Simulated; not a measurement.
## Electronic structure of C₂H₆ClNSi (SMILES C[SiH2]C(=N)Cl) in real space

Input file:

```
crystal:
  periodic: [false, false, false]
  atoms:
    - { symbol: C, position_ang: [-1.1385, 0.4108, 1.1232] }
    - { symbol: Si, position_ang: [-0.0769, 0.7654, -0.3369] }
    - { symbol: C, position_ang: [0.9518, -0.7023, -0.7924] }
    - { symbol: "N", position_ang: [1.0004, -1.8056, -0.1292] }
    - { symbol: Cl, position_ang: [2.0786, -0.6135, -2.1052] }
    - { symbol: H, position_ang: [-1.7899, 1.3558, 1.3384] }
    - { symbol: H, position_ang: [-0.5826, 0.2065, 2.0101] }
    - { symbol: H, position_ang: [-1.8335, -0.3562, 0.9032] }
    - { symbol: H, position_ang: [0.7819, 1.9687, 0.0174] }
    - { symbol: H, position_ang: [-0.9138, 1.1781, -1.472] }
    - { symbol: H, position_ang: [1.5876, -2.4646, -0.5359] }
basis:
  gaussian: { orbitals: "6-31G" }
hamiltonian:
  xc: pbe0
  dispersion: d4
relax:
  f_tol: 0.02
  max_steps: 40
scf:
  lower_state_search: "off"
output:
  orbitals: {}
```

Command:

```sh
dft run input.yaml --threads 1 --pin off --max-ram 2048MiB --backend cpu --events-out ev --progress --plain --runs-dir out
```

The fields are those of the relaxed geometry.

Computed with RKS PBE0-D4/6-31G.

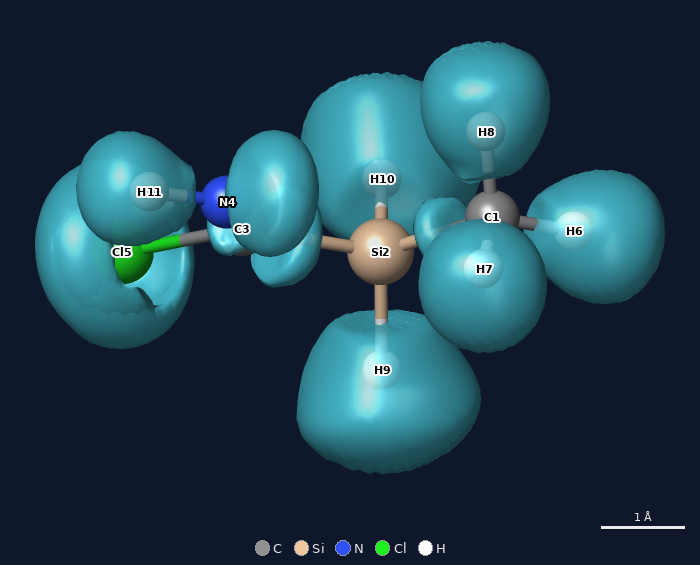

Figure 1. Isosurface of the ELF at 0.85 (cyan), seen from one side. Only the valence region is drawn (cores and ρ < 0.01 e/Å³ removed).

Question: Where are the electrons localised?

Answer: The surface consists of one region between bonded C–N atoms (shared pairs), two regions between bonded C–Si atoms (shared pairs), six regions around hydrogen nuclei, one lobe on N, pointing away from the bonds (lone pairs) and one region wrapped around Cl (its lone pairs, merged into a ring or cap).


C–N (1.25 Å): the ELF peaks at about 0.90 between the atoms: a multiple bond. C–Si (1.90 Å): the ELF peaks at about 0.95 between the atoms, as expected for a covalent bond.

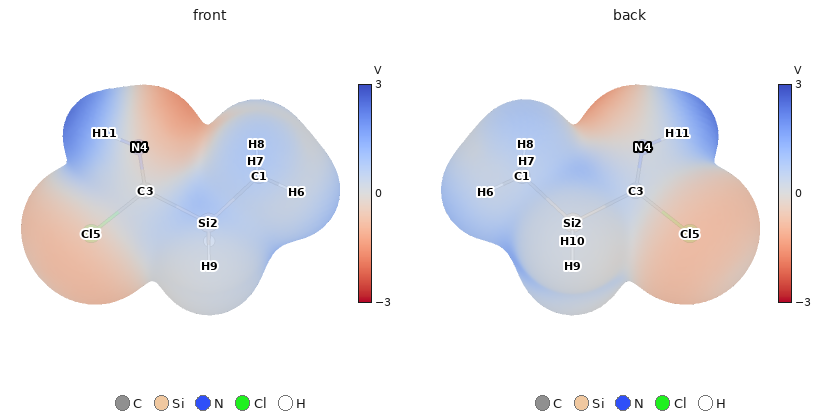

Figure 2. The electrostatic potential painted on the density surface at 0.002 e/bohr³, seen from the front and from behind; red is negative and blue positive.

Question: Which sites attract a positive test charge, and which a negative one?

Answer: A positive charge is drawn to the negative regions and a negative charge to the positive ones. The most negative region (about −1.4 V) lies over N4, the most positive (about +2.2 V) over H11. N4 is a likely acceptor of a hydrogen bond.

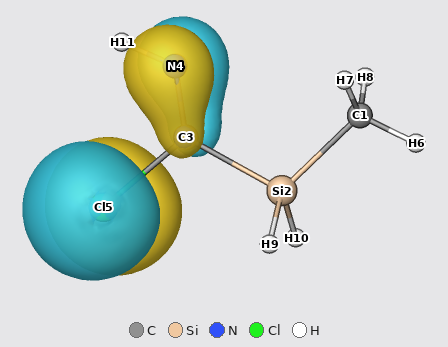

Figure 3. The HOMO−1 at ±0.1 Å⁻³ᐟ² (yellow and cyan are the two phases), seen at a tilt.

Question: What is the character of this orbital?

Answer: By Hirshfeld shares it lies mainly on Cl5 (about 75 %) and N4 (about 15 %); largely a lone pair of Cl5. Its energy is −8.52 eV.

The PBE0-D4/6-31G relaxation behind this (11 atoms in its input) took 69 s (wall time) on one thread (processor not recorded). The program was a development build.
